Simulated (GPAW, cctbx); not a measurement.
# Structure factors of Li₂O by PBE, LDA and r²SCAN

Li₂O (space group Fm3̄m, No. 225), with a = 4.673 Å. The same cell was run with PBE, LDA and r²SCAN in GPAW, and the bars show how far three structure factors of the conventional cell lie from those by PBE. The geometry is the one relaxed with PBE. Core electrons are frozen as in free atoms, for r²SCAN as in those by PBE.

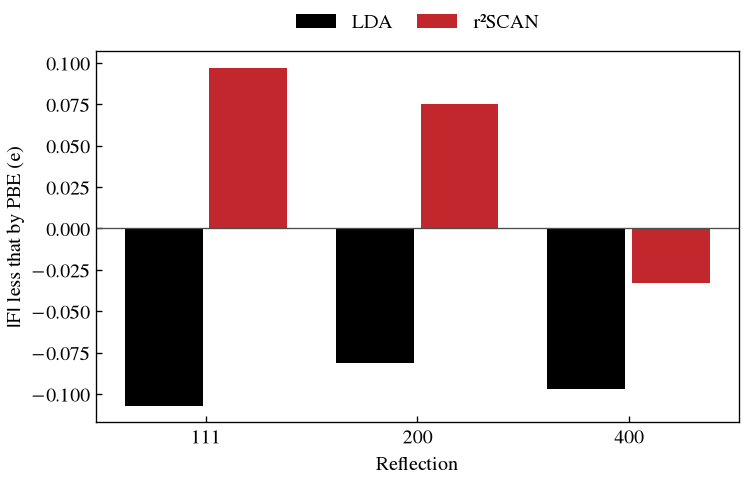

| functional | F(111) (e) | F(200) (e) | F(400) (e) |
| --- | --- | --- | --- |
| PBE | 25.018 | 8.687 | 20.555 |
| LDA | 24.911 | 8.606 | 20.458 |
| r²SCAN | 25.115 | 8.762 | 20.522 |

The largest difference is −0.107 e, by LDA on 111. For comparison, bonding itself changes |F| of 111 by 1.684 e with PBE, so the choice of functional is a small correction to it.

Values given without a source come from calculations.

Run times and hardware (Li2O), all on 1 thread of Intel Xeon at 2.80GHz (Skylake/Cascade Lake), shared host:

| program | run | level | atoms | k-mesh | cutoff | runs | wall time |
| --- | --- | --- | --- | --- | --- | --- | --- |
| GPAW | SCF and density | PBE | 3 | 7×7×7 | 550 eV | 1 | 17 s |
| GPAW | SCF and density | LDA | 3 | 7×7×7 | 550 eV | 1 | 15 s |
| cctbx | structure factors | – | – | – | – | 2 | 0.61 to 0.7 s each |
| GPAW | SCF and density | r2SCAN | 3 | 7×7×7 | 550 eV | 1 | 29 s |

Each time is that of one step. Some steps read the files of earlier runs, which need not all be listed here.
